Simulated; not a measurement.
# Single-point calculation of SnO

The run: single-point calculation of SnO (P6₃mc, 4 atoms in the cell). Method and program: DFT, r2SCAN, plane waves, PAW, no spin polarisation.

The structure was built on a prototype by a generator. The geometry comes from this level: r2SCAN. It belongs to a series of runs on one base structure; here: crystal.symmetry.detect = False. Figures and captions count atoms from 1; the log counts them from 0 in places.

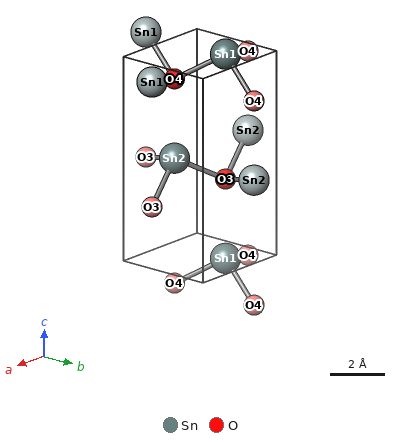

Fig. 1: The structure as given in the input (ball-and-stick view of the cell of the calculation, seen at an oblique angle; neighbours outside the cell are drawn fainter; atoms are numbered from 1 in the order of the input). An atom can appear more than once, as a periodic image. Near neighbours in the periodic cell (some may lie outside the picture): Sn has 3 O at 2.16 Å; O has 3 Sn at 2.16 Å.

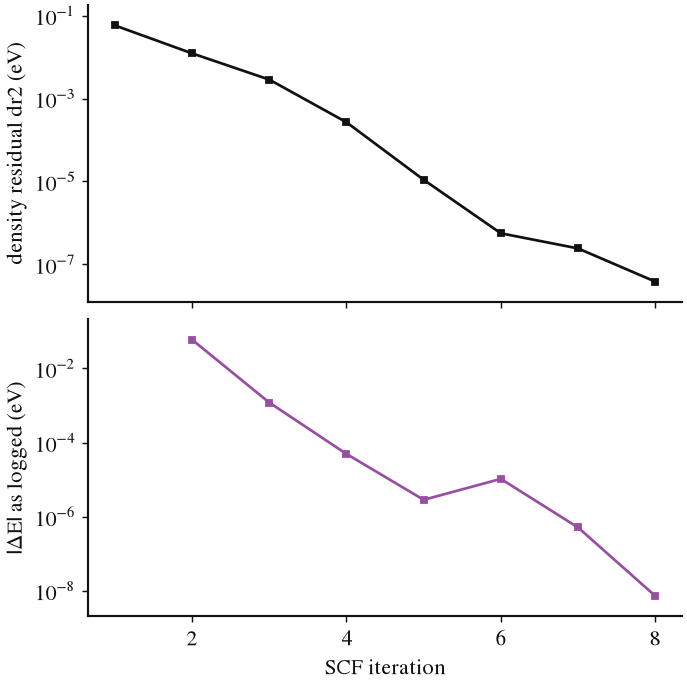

Fig. 2: Convergence of the self-consistent field: density residual dr2 and size of the energy change against the SCF iteration. The residual falls at every step.

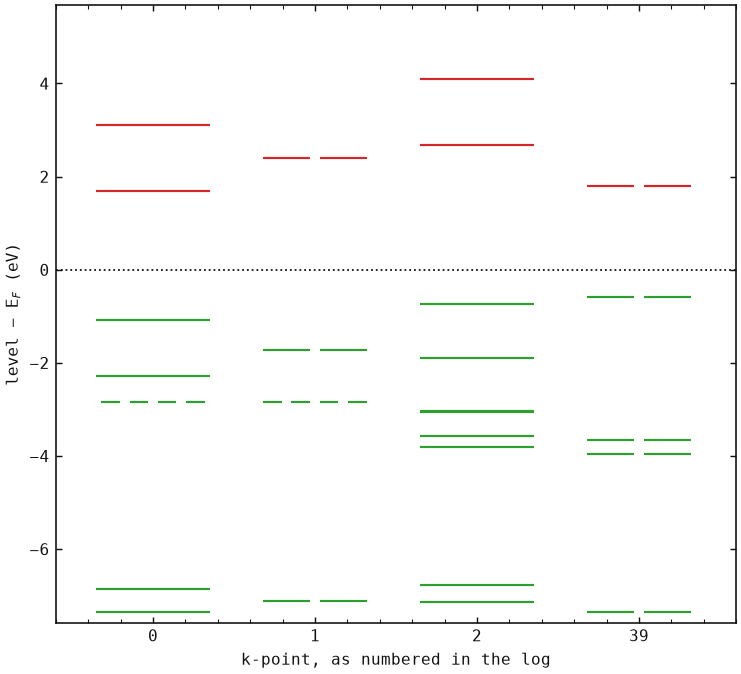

Fig. 3: Kohn–Sham levels near the Fermi level (dotted) at the few k-points that the log prints; levels within 0.02 eV of each other stand side by side. Among these points the highest filled and lowest empty levels are 2.27 eV apart; the gap on the full mesh, 1.63 eV, has an edge at a point that isn't printed.

These pictures come from the run below.

Input file:
```yaml
crystal:
  lattice:
    - [3.2981563332, 0.0, 0.0]
    - [-1.6490781666, 2.8562871702, 0.0]
    - [0.0, 0.0, 9.2163704805]
  atoms:
    - { symbol: Sn, position: [0.3333333333, 0.6666666667, -0.006637471] }
    - { symbol: Sn, position: [0.6666666667, 0.3333333333, 0.493362529] }
    - { symbol: O, position: [0.3333333333, 0.6666666667, 0.381637471] }
    - { symbol: O, position: [0.6666666667, 0.3333333333, 0.881637471] }
  symmetry: { detect: false }
kpoints:
  mp_grid: { grid: [6, 6, 2] }
hamiltonian:
  xc: r2scan
scf:
  occupations: { method: fixed }
  n_extra_bands: 5
output:
  forces: true
  stress: true
  eigenvalues: true
```

Run as:
```bash
dft run input.yaml --threads 4 --pin off --max-ram 3686MiB --backend cpu --events-out ev --progress --plain --runs-dir out
```

Output:
```
scf.n_extra_bands = 5 over 20 filled bands (N_el = 40.0): the run solves 25 bands
Engine: dft, aarch64-unknown-linux-gnu
Pseudopotentials: kind: paw
Pseudopotential: Sn, paw, valence charge 14, recommended cutoff 500 eV (meta_gga), Sn.paw
Pseudopotential: O, paw, valence charge 6, recommended cutoff 500 eV (meta_gga), O.paw
Functional definition: r2SCAN
  parameter k0 = 0.174
  parameter k1 = 0.065
  parameter a1 = 4.9479
  exchange = r2scan_x(k0 = k0, k1 = k1, a1 = a1)
  correlation = r2scan_c
Crystal: 4 atoms, lattice volume = 86.823 Å³
Basis set: ecut = 500 eV, 2169 PW (Γ), exchange–correlation on 100×100×288 points (64 copies of the dense FFT grid, shifted against one another)
Bands: 25, of which v1, the nominal top of the filled ones, is band 20 counted from 1 (19 counted from 0)
Symmetry: 1 space group operations
k-points: 40 of 72 (time reversal used)
Non-local potential: Sn, projectors of the file, l = 0: 2, l = 1: 2, l = 2: 2, l = 3: 2
Non-local potential: O, projectors of the file, l = 0: 2, l = 1: 2, l = 2: 1
PAW form: soft (Blöchl's): semilocal exchange-correlation on the pseudo side does not see the compensation charge
PAW frozen core: Sn, regenerated for the run's functional (the file was generated under x = pbe(κ = 0.804, μ = 0.2195149727645171), c = pbe(β = 0.06672455060314922))
PAW frozen core: O, regenerated for the run's functional (the file was generated under x = pbe(κ = 0.804, μ = 0.2195149727645171), c = pbe(β = 0.06672455060314922))
PAW one-centre angular grid: Sn, 590 points (default); XC on 249 of its mesh's 2787 points in the sphere
PAW one-centre angular grid: O, 302 points (default); XC on 160 Gauss nodes
Initial density: superposition of atomic densities (neutral atoms: chi_scale 0, normalization atom), corrected by the library's trained network
Initial wavefunctions: pseudopotential atomic-orbital guess
Functional: x = r2scan, c = r2scan; τ floored in thin density (d = 2e-4 eV/Å³)
SCF iter   1: F=—  HF=-13213.085798 eV  |F-HF|=—  |Δ(HF+E_count)|=         —  Δρ=7.85e-3  dr2=5.81e-2  dr2_τ=1.04e-1  ethr=1.77e-3  ⟨swp⟩=5.0  Hψ=3993  notcnv=0  defer=111
preconditioner: auto → Resta (q_TF=auto, 2.398 Å⁻¹)  ε∞=2.7  [insulator: Δε(μ)=1.635 eV  Ē_g=19.257 eV  n_scr=24 (ndim 8)  ℏωp=25.2 eV  f_vac=0.152  ε∞_Penn≈2.7]
SCF iter   2: F=—  HF=-13213.145416 eV  |F-HF|=—  |Δ(HF+E_count)|=   5.96e-2  Δρ=4.34e-3  dr2=1.23e-2  dr2_τ=1.26e-3  ethr=1.45e-4  ⟨swp⟩=2.1  Hψ=1809  notcnv=0  defer=117
SCF iter   3: F=—  HF=-13213.146613 eV  |F-HF|=—  |Δ(HF+E_count)|=   1.20e-3  Δρ=1.71e-3  dr2=2.86e-3  dr2_τ=2.90e-4  ethr=3.08e-5  ⟨swp⟩=3.0  Hψ=1840  notcnv=0  defer=120
SCF iter   4: F=—  HF=-13213.146663 eV  |F-HF|=—  |Δ(HF+E_count)|=   4.94e-5  Δρ=6.09e-4  dr2=2.67e-4  dr2_τ=2.76e-5  ethr=7.14e-6  ⟨swp⟩=2.0  Hψ=1418  notcnv=0  defer=120
SCF iter   5: F=—  HF=-13213.146666 eV  |F-HF|=—  |Δ(HF+E_count)|=   2.86e-6  Δρ=1.31e-4  dr2=1.09e-5  dr2_τ=8.76e-7  ethr=6.67e-7  ⟨swp⟩=2.0  Hψ=1298  notcnv=0  defer=112
SCF iter   6: F=—  HF=-13213.146676 eV  |F-HF|=—  |Δ(HF+E_count)|=   1.05e-5  Δρ=2.80e-5  dr2=5.56e-7  dr2_τ=4.00e-8  ethr=2.72e-8  ⟨swp⟩=2.0  Hψ=1314  notcnv=0  defer=46
SCF iter   7: F=—  HF=-13213.146677 eV  |F-HF|=—  |Δ(HF+E_count)|=   5.13e-7  Δρ=1.53e-5  dr2=2.40e-7  dr2_τ=1.92e-8  ethr=2.50e-10  ⟨swp⟩=12.0  Hψ=5896  notcnv=0
SCF iter   8: F=-13213.146677 eV  HF=-13213.146677 eV  |F-HF|=2.10e-8  |Δ(HF+E_count)|=   7.31e-9  Δρ=6.13e-6  dr2=3.79e-8  dr2_τ=3.50e-9  ethr=2.50e-10  ⟨swp⟩=4.1  Hψ=3747  notcnv=0
SCF 1 converged in 8 iterations: F = -13213.146677 eV  dr2 = 3.79e-8
  greatest PAW one-centre occupation: 0.992 electrons in one spin orbital (limit 2), on the Sn atom at site 1 (counted from 0), in its partial waves of l = 2
SCF converged after 8 iterations
Free energy (F): -13213.146677 eV
Harris-Foulkes:  -13213.146677 eV  (|F-HF|=2.10e-8)
Internal energy: -13213.146677 eV  (E = F + TS)
E sigma→0 (E₀):  -13213.146677 eV
Fermi energy:    5.967986 eV
--- Per-component energies (eV) ---
  E_band       = -329.550011
  E_kinetic    = 722.988750
  E_local      = -3381.490440  (includes V_loc(G=0)·N_el)
  E_nonlocal   = 29.766772
  E_hartree    = 1745.642528
  E_xc         = -895.677961
  E_vxc        = -419.658034  (∫ρ·V_xc dr)
  E_paw        = -8637.306587  (= ΣΔE_a)
  E_vpaw       = -799.604750  (= ΣTr[D̂ρ^β])
  E_aug_tail   = 0.002058  (compensation charges beyond the density's cutoff)
  E_vtau       = 27.160662  (kinetic-family band-sum trace: ∫τ·v_τ [+ j·A + Jᵃ·Aᵃ] dr)
  E_ewald      = -2798.478554
  E_core_change = 1.406758  (= ΣΔE_core)
  E_smearing   = -0.000000  (= −TS)
  E_closure    = 0.000000  (closes the sum)
  Σ components = -13213.146677   (vs F -13213.146677, Δ=0.00e0)
--- Forces (eV/Å), atoms counted from 1 ---
  atom   1  Sn     0.00000051     0.00000057    -0.00008188
  atom   2  Sn     0.00000024    -0.00000064    -0.00030766
  atom   3  O      0.00000007     0.00000041     0.00031370
  atom   4  O      0.00000006    -0.00000042     0.00016751
  max |Σ_I F_I| component: 9.17e-5 eV/Å
--- Stress (GPa, compression-positive) ---
        0.011861      -0.000000      -0.000000
       -0.000000       0.011859       0.000000
       -0.000000       0.000000       0.021030
  P = ⅓ Tr σ = 0.0149 GPa (0.149 kbar)
--- Band table (eV; the first three rows and the last of 40) ---
  k-point 0: bands = ["-15.6564", "-15.6564", "-15.6563", "-15.6563", "-15.6485", "-15.6429", "-15.4433", "-15.4433", "-15.4429", "-15.4429", "-13.6681", "-13.6327", "-1.3782", "-0.8854", "3.1169", "3.1169", "3.1319", "3.1319", "3.6781", "4.8808", "7.6511", "9.0714", "13.9482", "15.1509", "15.1509"]
  k-point 1: bands = ["-15.6563", "-15.6563", "-15.6563", "-15.6563", "-15.6458", "-15.6457", "-15.4431", "-15.4431", "-15.4431", "-15.4431", "-13.6505", "-13.6503", "-1.1480", "-1.1480", "3.1242", "3.1242", "3.1245", "3.1245", "4.2347", "4.2349", "8.3693", "8.3694", "15.1947", "15.1947", "15.1947"]
  k-point 2: bands = ["-15.8256", "-15.8221", "-15.6078", "-15.6077", "-15.5623", "-15.5604", "-15.4841", "-15.4823", "-15.4504", "-15.4497", "-13.3548", "-13.3240", "-1.1656", "-0.8060", "2.1569", "2.3933", "2.9035", "2.9244", "4.0765", "5.2333", "8.6555", "10.0673", "12.5163", "12.6477", "14.1802"]
  k-point 39: bands = ["-16.1405", "-16.1405", "-15.5917", "-15.5917", "-15.4909", "-15.4908", "-15.4384", "-15.4384", "-15.4000", "-15.4000", "-12.4159", "-12.4157", "-1.3876", "-1.3875", "1.9996", "1.9997", "2.3093", "2.3095", "5.3844", "5.3845", "7.7652", "7.7653", "12.2300", "12.2301", "13.9346"]
```

Key numbers:

```json
{"quantity": "outcome", "value": "converged"}
{"quantity": "space group (tolerance 0.01 Å)", "value": "P6₃mc (186)"}
{"quantity": "electrons treated", "value": "40"}
{"quantity": "free energy", "value": "−13213.1467 eV"}
{"quantity": "Fermi energy", "value": "5.968 eV"}
{"quantity": "gap on the k-point mesh", "value": "1.63 eV"}
{"quantity": "pressure", "value": "0.01 GPa"}
{"quantity": "largest force (length of the vector)", "value": "under 0.001 eV/Å"}
{"quantity": "hardware", "value": "4 threads of Arm Neoverse V1, 24 GiB of memory available, shared host"}
{"quantity": "wall time", "value": "6.6 s (CPU time 25 s)"}
{"quantity": "peak memory", "value": "0.53 GiB"}
```

Notes:

Settings chosen away from the usual ones: crystal.symmetry.detect = False.
